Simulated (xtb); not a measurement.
Geometry relaxation, with input and output: C₂HF₂OSi (part 1 of 3)

The run: geometry relaxation of C₂HF₂OSi, multiplicity 2, SMILES [C]#C[Si](O)(F)F. Method and program: GFN2-xTB (xtb 6.7.1).

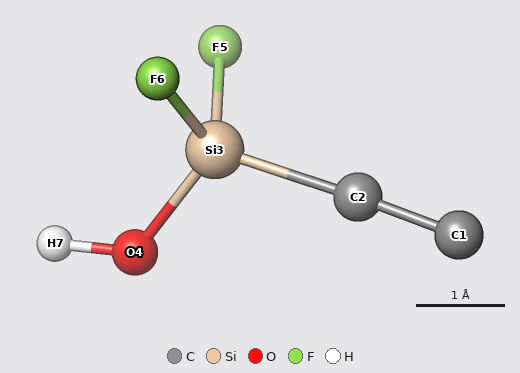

**Figure 1.** The input geometry (ball-and-stick view, seen at a tilt; atoms are numbered from 1 in the order of the input). Bond lengths as drawn: C–C 1.28 Å, C–Si 1.75 Å, F–Si 1.49 to 1.71 Å, H–O 0.96 Å and O–Si 1.59 Å.

## Input file (start.xyz)
```
7

C      0.295840    -1.680040     2.276530
C      0.263800    -0.890120     1.265120
Si     0.078330     0.304960     0.005370
O     -1.085550    -0.086850    -1.006820
F      1.512450     0.293520    -0.930600
F      0.070170     1.736220     0.418320
H     -1.318550     0.414970    -1.789440
```

## File .CHRG
```
0
```

## File .UHF
```
1
```

Launched with:
```bash
xtb start.xyz --ohess crude -P 1 > start.out 2> xtb.err
```

## What the program printed
```
* xtb version 6.7.1
   ID    Z sym.   atoms
    1    6 C      1, 2
    2   14 Si     3
    3    8 O      4
    4    9 F      5, 6
    5    1 H      7

           -------------------------------------------------
          |                Calculation Setup                |
           -------------------------------------------------

          program call               : xtb start.xyz --ohess crude -P 1
          coordinate file            : start.xyz
          omp threads                :                     1

           -------------------------------------------------
          |                 G F N 2 - x T B                 |
           -------------------------------------------------

      * Hamiltonian:
        H0-scaling (s, p, d)           1.850000    2.230000    2.230000
        zeta-weighting                 0.500000
      * Dispersion:
        s8                             2.700000
        a1                             0.520000
        a2                             5.000000
        s9                             5.000000
      * Repulsion:
        kExp                           1.500000    1.000000
        rExp                           1.000000
      * Coulomb:
        alpha                          2.000000
        third order                    shell-resolved
        anisotropic                    true
        a3                             3.000000
        a5                             4.000000
        cn-shift                       1.200000
        cn-exp                         4.000000
        max-rad                        5.000000

          ...................................................
          :                      SETUP                      :
          :.................................................:
          :  # basis functions                  31          :
          :  # atomic orbitals                  30          :
          :  # shells                           14          :
          :  # electrons                        33          :
          :  max. iterations                   250          :
          :  Hamiltonian                  GFN2-xTB          :
          :  restarted?                      false          :
          :  GBSA solvation                  false          :
          :  PC potential                    false          :
          :  electronic temp.          300.0000000     K    :
          :  accuracy                    1.0000000          :
          :  -> integral cutoff          0.2500000E+02      :
          :  -> integral neglect         0.1000000E-07      :
          :  -> SCF convergence          0.1000000E-05 Eh   :
          :  -> wf. convergence          0.1000000E-03 e    :
          :  Broyden damping             0.4000000          :
          :  net charge                          0          :
          :  unpaired electrons                  1          :
          ...................................................

 iter      E             dE          RMSdq      gap      omega  full diag
   1    -20.1091775 -0.201092E+02  0.892E+00    4.34       0.0  T
   2    -20.1421835 -0.330060E-01  0.513E+00    4.36       1.0  T
   3    -19.9432324  0.198951E+00  0.525E+00    3.83       1.0  T
   4    -20.1354418 -0.192209E+00  0.194E+00    4.43       1.0  T
   5    -20.1658608 -0.304190E-01  0.797E-01    4.17       1.0  T
   6    -20.1693186 -0.345786E-02  0.149E-01    4.26       1.0  T
   7    -20.1694151 -0.964449E-04  0.657E-02    4.25       1.0  T
   8    -20.1694075  0.755439E-05  0.464E-02    4.25       1.0  T
   9    -20.1694173 -0.976798E-05  0.138E-02    4.25       2.7  T
  10    -20.1694175 -0.221678E-06  0.343E-03    4.25      11.0  T
  11    -20.1694175 -0.205087E-07  0.170E-03    4.25      22.2  T
  12    -20.1694176 -0.196691E-07  0.306E-04    4.25     123.3  T
  13    -20.1694176 -0.352873E-09  0.102E-04    4.25     371.1  T

   *** convergence criteria satisfied after 13 iterations ***

         #    Occupation            Energy/Eh            Energy/eV
      -------------------------------------------------------------
         1        2.0000           -0.9209057             -25.0591
       ...           ...                  ...                  ...
        11        2.0000           -0.5165812             -14.0569
        12        2.0000           -0.5022005             -13.6656
        13        2.0000           -0.4943077             -13.4508
        14        2.0000           -0.4909542             -13.3595
        15        2.0000           -0.4544902             -12.3673
        16        2.0000           -0.4538951             -12.3511
        17        1.0000           -0.4249441             -11.5633 (HOMO)
        18                         -0.2686243              -7.3096 (LUMO)
        19                         -0.2633454              -7.1660
        20                         -0.1137660              -3.0957
        21                         -0.0860314              -2.3410
        22                         -0.0694548              -1.8900
       ...                                ...                  ...
        30                          1.2188255              33.1659
      -------------------------------------------------------------
                  HL-Gap            0.1563197 Eh            4.2537 eV
             Fermi-level           -0.3930002 Eh          -10.6941 eV

 SCC (total)                   0 d,  0 h,  0 min,  0.013 sec
 SCC setup                      ...        0 min,  0.000 sec (  1.179%)
 Dispersion                     ...        0 min,  0.000 sec (  0.497%)
 classical contributions        ...        0 min,  0.000 sec (  0.177%)
 integral evaluation            ...        0 min,  0.002 sec ( 14.458%)
 iterations                     ...        0 min,  0.007 sec ( 53.352%)
 molecular gradient             ...        0 min,  0.004 sec ( 28.113%)
 printout                       ...        0 min,  0.000 sec (  1.986%)

         :::::::::::::::::::::::::::::::::::::::::::::::::::::
         ::                     SUMMARY                     ::
         :::::::::::::::::::::::::::::::::::::::::::::::::::::
         :: total energy             -19.995859896054 Eh    ::
         :: gradient norm              0.283570614865 Eh/a0 ::
         :: HOMO-LUMO gap              4.253676819250 eV    ::
         ::.................................................::
         :: SCC energy               -20.169415417296 Eh    ::
         :: -> isotropic ES            0.062732167906 Eh    ::
         :: -> anisotropic ES          0.000949166023 Eh    ::
         :: -> anisotropic XC         -0.000196073954 Eh    ::
         :: -> dispersion             -0.004342190488 Eh    ::
         :: repulsion energy           0.173555521242 Eh    ::
         :: add. restraining           0.000000000000 Eh    ::
         :: total charge              -0.000000000000 e     ::
         :::::::::::::::::::::::::::::::::::::::::::::::::::::

      -----------------------------------------------------------
     |                   =====================                   |
     |                        A N C O P T                        |
     |                   =====================                   |
     |               Approximate Normal Coordinate               |
     |                Rational Function Optimizer                |
      -----------------------------------------------------------
      -----------------------------------------------------------
     |                   =====================                   |
     |                        A N C O P T                        |
     |                   =====================                   |
     |               Approximate Normal Coordinate               |
     |                Rational Function Optimizer                |
      -----------------------------------------------------------

          ...................................................
          :                      SETUP                      :
          :.................................................:
          :   optimization level             crude          :
          :   max. optcycles                   200          :
          :   ANC micro-cycles                  20          :
          :   degrees of freedom                15          :
          :.................................................:
          :   RF solver                   davidson          :
          :   write xtbopt.log                true          :
          :   linear?                        false          :
          :   energy convergence         0.5000000E-03 Eh   :
          :   grad. convergence          0.1000000E-01 Eh/α :
          :   maxmium RF displ.          1.0000000          :
          :   Hlow (freq-cutoff)         0.1000000E-01      :
          :   Hmax (freq-cutoff)         5.0000000          :
          :   S6 in model hess.         20.0000000          :
          ...................................................

generating ANC from exact Hessian ...
Using Lindh-Hessian (1995)
 Shifting diagonal of input Hessian by    9.3242386944550251E-003
 Lowest  eigenvalues of input Hessian
    0.000000    0.000000    0.000000    0.000000    0.000000    0.000000
    0.010000    0.051029    0.066569    0.094832    0.143150    0.163745
    0.241667    0.305387    0.314707    0.678627    1.071627    1.330070
 Highest eigenvalues
    0.678627    1.071627    1.330070    1.791713    2.143421    2.647306

........................................................................
.............................. CYCLE    1 ..............................
........................................................................

 iter      E             dE          RMSdq      gap      omega  full diag
   1    -20.1694176 -0.201694E+02  0.444E-05    4.25       0.0  T
   2    -20.1694176  0.188649E-11  0.317E-05    4.25    1192.9  T
   3    -20.1694176  0.101608E-11  0.347E-05    4.25    1088.8  T
     SCC iter.                  ...        0 min,  0.002 sec
     gradient                   ...        0 min,  0.004 sec
 * total energy  :   -19.9958599 Eh     change       -0.3401013E-10 Eh
   gradient norm :     0.2835704 Eh/α   predicted     0.0000000E+00 (-100.00%)
   displ. norm   :     0.1527368 α      lambda       -0.4166744E-01
   maximum displ.:     0.1245992 α      in ANC's #13, #14, #15, ...

........................................................................
.............................. CYCLE    2 ..............................
........................................................................

 iter      E             dE          RMSdq      gap      omega  full diag
   1    -20.2207051 -0.202207E+02  0.802E-01    4.68       0.0  T
   2    -20.2190892  0.161590E-02  0.601E-01    4.54       1.0  T
   3    -20.2204994 -0.141022E-02  0.517E-01    4.66       1.0  T
   4    -20.2219671 -0.146773E-02  0.258E-01    4.62       1.0  T
   5    -20.2219883 -0.212227E-04  0.390E-02    4.61       1.0  T
   6    -20.2219936 -0.523287E-05  0.186E-02    4.61       2.0  T
   7    -20.2219949 -0.136981E-05  0.770E-03    4.61       4.9  T
   8    -20.2219950 -0.287700E-07  0.249E-03    4.61      15.2  T
   9    -20.2219950 -0.320526E-07  0.385E-04    4.61      98.0  T
  10    -20.2219950  0.617817E-10  0.157E-04    4.61     241.1  T
     SCC iter.                  ...        0 min,  0.005 sec
     gradient                   ...        0 min,  0.004 sec
 * total energy  :   -20.0211948 Eh     change       -0.2533491E-01 Eh
   gradient norm :     0.0876233 Eh/α   predicted    -0.2131974E-01 ( -15.85%)
   displ. norm   :     0.0940234 α      lambda       -0.6680085E-02
   maximum displ.:     0.0465800 α      in ANC's #12, #13, #8, ...

........................................................................
.............................. CYCLE    3 ..............................
........................................................................

 iter      E             dE          RMSdq      gap      omega  full diag
   1    -20.2218772 -0.202219E+02  0.430E-01    4.71       0.0  T
   2    -20.2220429 -0.165683E-03  0.281E-01    4.67       1.0  T
   3    -20.2220707 -0.278096E-04  0.243E-01    4.70       1.0  T
   4    -20.2221259 -0.551154E-04  0.222E-01    4.68       1.0  T
   5    -20.2221889 -0.630442E-04  0.272E-02    4.69       1.4  T
   6    -20.2221892 -0.264220E-06  0.145E-02    4.69       2.6  T
   7    -20.2221895 -0.301467E-06  0.738E-03    4.69       5.1  T
   8    -20.2221895 -0.409283E-07  0.715E-04    4.69      52.9  T
   9    -20.2221895 -0.812179E-09  0.284E-04    4.69     133.2  T
     SCC iter.                  ...        0 min,  0.004 sec
     gradient                   ...        0 min,  0.004 sec
 * total energy  :   -20.0260134 Eh     change       -0.4818607E-02 Eh
   gradient norm :     0.0474024 Eh/α   predicted    -0.3369569E-02 ( -30.07%)
   displ. norm   :     0.0994174 α      lambda       -0.3261548E-02
   maximum displ.:     0.0535026 α      in ANC's #12, #2, #3, ...
```

The xtb run behind this (7 atoms in its input) took 0.54 s of wall time on one thread of Intel Xeon at 2.5 GHz (Skylake/Cascade Lake). The host was shared with other jobs.
